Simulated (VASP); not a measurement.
# How uniaxial stress along [111] changes GaP (F-43m), part 2 of 2

Wanted: the response of GaP to uniaxial stress along [111], as a table, with a fit that predicts a row left out.

VASP 6.6.1, plane waves and PAW; the level of theory is named at each step.

So far. Step 5 (Band edges, r2SCAN with spin-orbit coupling): The run ends at a pressure of 4.04 GPa, with forces up to 0.0026 eV/Å.

## Step 6: The table

Runs beyond LDA use the data sets made with LDA; this shifts their levels slightly, and their total energies have another zero (at TB-mBJ, which has no energy functional, they mean nothing).

The other members went through these steps as far as the tables show, with the same cutoff and, step by step, the same mesh; 38 runs are not shown. The session took 3.4 core hours (wall time by ranks) on a shared machine.

```
strain along the axis (%)  strain across the axis (%)  stress along the axis, tension positive (GPa)  energy above the unstrained row (meV/atom)  gap on the mesh, LDA (eV)
                   -2.000                       0.387                                         -3.425                                       4.320                      1.210
                   -1.500                       0.285                                         -2.560                                       2.450                      1.275
                   -1.000                       0.192                                         -1.701                                       1.116                      1.321
                   -0.500                       0.090                                         -0.842                                       0.305                      1.363
                        0                       0.000                                          0.006                                       0.000                      1.402
                    0.500                      -0.099                                          0.845                                       0.233                      1.389
                    1.000                      -0.189                                          1.677                                       0.967                      1.375
                    1.500                      -0.278                                          2.498                                       2.194                      1.358
                    2.000                      -0.364                                          3.308                                       3.929                      1.331
```

Slopes at zero strain, from cubics through all rows: strain ratio -0.190, stress over strain 169 GPa.

Band edges at TB-mBJ with spin-orbit coupling, counted from the valence-band top at Γ, spin-orbit pairs averaged, with one row partly withheld:

```
strain along the axis (%)  gap (eV)  conduction band at Γ (eV)  Δ or X valley along z (eV)  Δ or X valley along x (eV)  L valley along [111] (eV)  L valley along [-111] (eV)  second valence level below the top (eV)  third valence level below the top (eV)
                   -2.000     2.116                      3.127                       2.116                       2.116                      2.324                       2.654                                    0.186                                   0.244
                   -1.500     2.171                      3.155                       2.167                       2.167                      2.412                       2.659                                    0.135                                   0.195
                   -1.000     2.219                      3.176                       2.216                       2.216                      2.498                       2.662                                    0.086                                   0.148
                   -0.500     2.259                      3.189                       2.258                       2.258                      2.581                       2.662                                    0.040                                   0.107
                        0     2.289                      3.188                       2.288                       2.288                      2.655                       2.655                                    0.000                                   0.079
                    0.500     2.276                      3.143                       2.275                       2.275                      2.691                       2.608                                    0.026                                   0.104
                    1.000     2.261                      3.090                       2.259                       2.259                          ?                       2.562                                    0.037                                   0.143
                    1.500     2.242                      3.031                       2.239                       2.239                      2.758                       2.514                                    0.043                                   0.188
                    2.000     2.221                      2.966                       2.216                       2.216                      2.790                       2.467                                    0.045                                   0.235
```

Conduction masses, in electron masses:

```
strain along the axis (%)  conduction mass at Γ, along the axis  conduction mass at Γ, across it  L [111] mass, longitudinal  L [111] mass, transverse along [1-10]
                   -2.000                                 0.265                            0.165                       1.749                                  0.166
                   -1.500                                 0.242                            0.169                       1.755                                  0.167
                   -1.000                                 0.220                            0.172                       1.772                                  0.168
                   -0.500                                 0.201                            0.178                       1.789                                  0.167
                        0                                 0.183                            0.184                       1.811                                  0.169
                    0.500                                 0.169                            0.190                       1.819                                  0.169
                    1.000                                 0.155                            0.198                       1.819                                  0.169
                    1.500                                 0.145                            0.206                       1.827                                  0.169
                    2.000                                 0.136                            0.215                       1.865                                  0.170
```

Band edges at r2SCAN with spin-orbit coupling, counted from the valence-band top at Γ, spin-orbit pairs averaged:

```
strain along the axis (%)  gap (eV)  conduction band at Γ (eV)  Δ or X valley along z (eV)  Δ or X valley along x (eV)  L valley along [111] (eV)  L valley along [-111] (eV)  second valence level below the top (eV)  third valence level below the top (eV)
                   -2.000     1.589                      2.546                       1.588                       1.588                      1.769                       2.122                                    0.185                                   0.248
                   -1.500     1.643                      2.572                       1.640                       1.640                      1.860                       2.123                                    0.135                                   0.200
                   -1.000     1.691                      2.591                       1.690                       1.690                      1.948                       2.124                                    0.086                                   0.153
                   -0.500     1.732                      2.602                       1.731                       1.731                      2.035                       2.121                                    0.040                                   0.112
                        0     1.762                      2.599                       1.762                       1.762                      2.112                       2.112                                    0.000                                   0.084
                    0.500     1.749                      2.552                       1.748                       1.748                      2.151                       2.063                                    0.026                                   0.109
                    1.000     1.732                      2.497                       1.731                       1.731                      2.187                       2.014                                    0.039                                   0.147
                    1.500     1.712                      2.437                       1.710                       1.710                      2.224                       1.964                                    0.045                                   0.193
                    2.000     1.689                      2.371                       1.685                       1.685                      2.259                       1.915                                    0.048                                   0.240
```

Conduction masses, in electron masses:

```
strain along the axis (%)  conduction mass at Γ, along the axis  conduction mass at Γ, across it  L [111] mass, longitudinal  L [111] mass, transverse along [1-10]
                   -2.000                                 0.206                            0.130                       1.751                                  0.140
                   -1.500                                 0.188                            0.133                       1.730                                  0.140
                   -1.000                                 0.172                            0.136                       1.754                                  0.140
                   -0.500                                 0.157                            0.139                       1.760                                  0.141
                        0                                 0.144                            0.144                       1.763                                  0.141
                    0.500                                 0.132                            0.148                       1.786                                  0.142
                    1.000                                 0.122                            0.153                       1.798                                  0.142
                    1.500                                 0.114                            0.159                       1.801                                  0.142
                    2.000                                 0.106                            0.164                       1.843                                  0.143
```

## Step 7: Working out the slope

The quantity to fit is the splitting of the L valleys ([111] less [-111]) at TB-mBJ with spin-orbit coupling: -0.330, -0.246, -0.164, -0.081, 0.000, 0.082, 0.243, 0.322 eV in the rows shown.

Fitting a parabola to the 8 known rows (d: strain along the axis less the strain across it, in %) gives E = − 4.01e-4 d² + 0.1373 d + 1.24e-4 in eV; the residuals are 1.9e-4 eV r.m.s.

At d = 1.189 this predicts 0.1627 eV.

## Step 8: The withheld row

The calculation gives 0.1627 eV, so the prediction is right to the last digit shown.

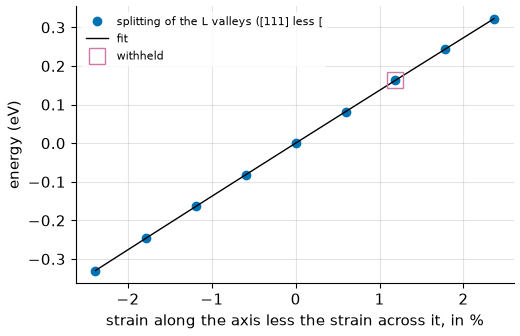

The rows, the fit and the withheld row.

The splitting is Ξu times 8/9 of d, with d as a fraction, so the linear term gives Ξu = 15.4 eV.

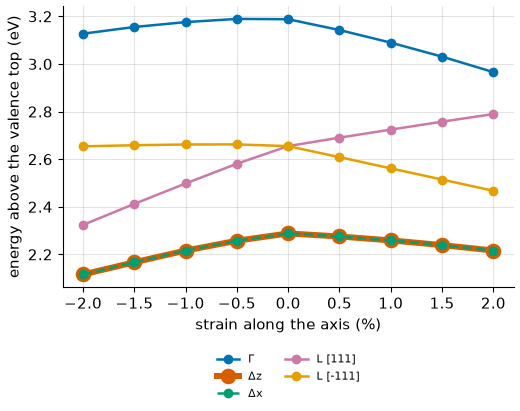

Conduction valleys at TB-mBJ with spin-orbit coupling.

## Step 9: Results

```
Poisson ratio                                               : 0.190
Young's modulus along the axis                              : 169 GPa
gap of the unstrained cell, TB-mBJ with spin-orbit coupling : 2.29 eV
gap of the unstrained cell, r2SCAN with spin-orbit coupling : 1.76 eV
shear deformation potential Ξu of the L valleys             : 15.4 eV
error of the predicted row                                  : 0.0 meV
```

In words: As a check, the curvature of the energy gives 169 GPa for the same modulus (energy per volume = E/2 × strain²), 0 % from the slope of the stress. At TB-mBJ with spin-orbit coupling the lowest conduction valley is Δ or X throughout, and the gap runs between 2.12 and 2.29 eV. At r2SCAN with spin-orbit coupling the lowest conduction valley is Δ or X throughout, and the gap runs between 1.59 and 1.76 eV. Hole masses are left out throughout, since the top bands are degenerate or cross in many series; of conduction masses, those of the Γ, L and (for Si and Ge under (001) strain) Δ valleys are kept where they change by under an eighth between rows. TB-mBJ is a potential fitted for gaps; it has no energy functional, so its total energies and forces mean nothing, and its bands tend to come out too narrow. r2SCAN opens gaps somewhat over GGA but leaves them below measured values as a rule. Δ or X levels are the lowest on their line, refined by a parabola unless they lie at X; the gap is read from all points sampled and can differ from the lowest valley by some meV, or by tens of meV where strain moves the valence top off Γ. Temperature, zero-point motion and excitons are left out.

Measured cost of this study's runs, whether or not they are used above (VASP, GaP, 2 atoms, cutoff 450 eV), on shared hosts:

| run | level | k-mesh | hardware | runs | wall time |
| --- | --- | --- | --- | --- | --- |
| cell relaxation | LDA | 10×10×10 | 12 MPI ranks of Intel Xeon 6975P-C (Granite Rapids) | 2 | 2.2 to 4.2 s each |
| relaxation of atoms | LDA | 10×10×10 | 3 MPI ranks of Intel Xeon 6975P-C (Granite Rapids) | 20 | 4.4 to 17 s each |
| SCF and bands | TB-mBJ, spin-orbit | 8×8×8 | 3 MPI ranks of Intel Xeon 6975P-C (Granite Rapids) | 9 | 72 s to 3 min each |
| SCF and bands | r2SCAN, spin-orbit | 8×8×8 | 3 MPI ranks of Intel Xeon 6975P-C (Granite Rapids) | 9 | 2.3 to 4.8 min each |

[Lines on the potential files, build, host, timing and source positions are cut from VASP's logs without a mark.]

[Logs are printed without paths, hosts, clocks, repeated set-up lines and the standing remarks that a program may print on its own settings, such as how far it seeks lower states.]

[Hosts, paths, dates, database ids (printed as entryN), source tags and the programs' standing remarks are cut or masked in the printed files.]

[In band tables of VASP the shares of atoms and orbitals are scaled to a sum of 1 inside the atoms' spheres.]
